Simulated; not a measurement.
# 1T-SbSI 3 layers: how its atoms lie

1T-SbSI 3 layers; a = 4.021 Å in the plane. Cell and atoms were relaxed with PBE with D4 dispersion.

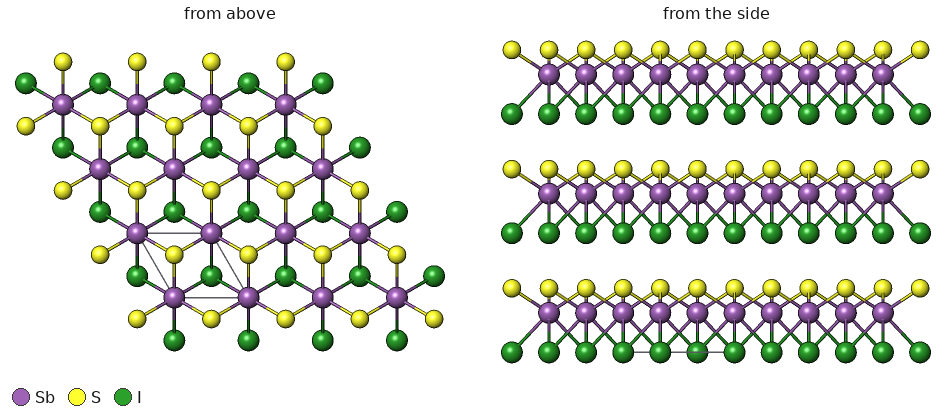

Three layers lie on one another. The gap between them, from the highest nuclei of one to the lowest of the next, measures 2.98 Å, and no bonds cross it. The closest atoms on its two sides are 3.78 Å apart. Around each Sb lie three S and three I, at the corners of a distorted octahedron, 2.67–3.16 Å away. Seen from above, the upper and lower neighbours of Sb show at different places, turned by about 60°, which tells the octahedron from a prism.

The run (cell relaxation, PBE-D4, SbSI, 9 atoms, k-mesh 12×12×1, cutoff 420 eV) took 2.1 min on 4 threads of AMD EPYC 9R45 (Zen 5), shared host.
